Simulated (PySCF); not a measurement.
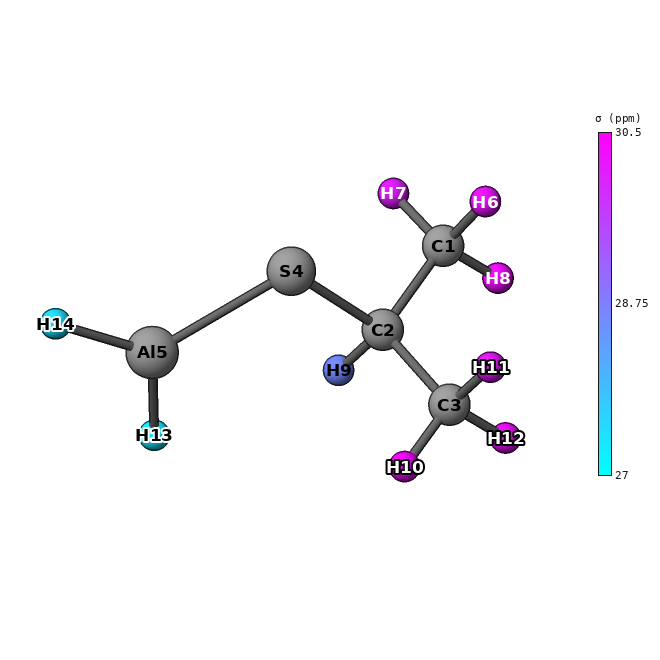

Atoms are coloured by their isotropic NMR shieldings (H only, the others grey). Computed geometry: PBE0-D3(BJ)/def2-SVP optimisation. No frequency run is at hand to confirm it as a minimum. Properties computed with GIAO WP04/pcSseg-1 NMR shielding, non-relativistic, gas phase (PySCF 2.14.0).

Q: Which H atom is the most shielded (lowest chemical shift)?

A: H10 (30.35 ppm).

Q: Which H atom is the least shielded (highest chemical shift)?

A: H13 (27.31 ppm).

Q: How wide is the range of H shifts?

A: 3.04 ppm.

Give the isotropic NMR shieldings of the H atoms atom by atom.

```csv
atom,σ (ppm)
H6,30.20
H7,30.09
H8,30.29
H9,28.61
H10,30.35
H11,30.18
H12,30.27
H13,27.31
H14,27.44
```

Cost: the WP04/pcSseg-1 NMR shielding run behind this (14 atoms in its input) took 13 s (wall time) on one thread of Arm Neoverse V1, with a peak memory of 0.78 GiB. The host was shared with other jobs.
